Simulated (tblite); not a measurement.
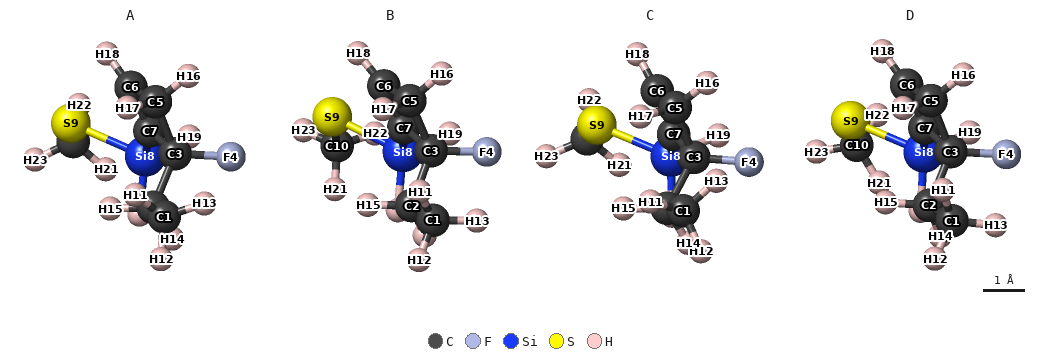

4 geometries from one relaxation of C7H13FSSi, in shuffled order. Style: ball-and-stick. Shown from a free direction.

These are results of GFN2-xTB geometry optimisation, gas phase (tblite 0.8.0), not measurements. 

**Put them in the order of the run, from the start to the converged end.**

C, A, D, B. They are steps 0, 41, 95, 175, at +99.0 kJ/mol, +8.16 kJ/mol, +2.43 kJ/mol relative to the last. Over 175 geometry steps the energy falls by 99.0 kJ/mol. The atom that moves furthest after the best rigid fit is an H atom (1.41 Å). Largest moves by element: H 1.41 Å, C 0.38 Å, F 0.33 Å, S 0.24 Å, Si 0.23 Å. Among the contacts that change: C–C 1.416 → 1.518 Å, C–C 1.499 → 1.552 Å, C–C 1.449 → 1.501 Å, C–H 1.134 → 1.087 Å. Bond angles that change, for instance: Si–S–C 112.8° → 99.1°, H–C–H 115.8° → 108.2°, C–C–C 105.4° → 112.2°. Among other motions, torsion angles change about C–S by about 55°, C–C by about 45°. The run took 1.9 s on 1 thread of Arm Neoverse V2 (shared host).
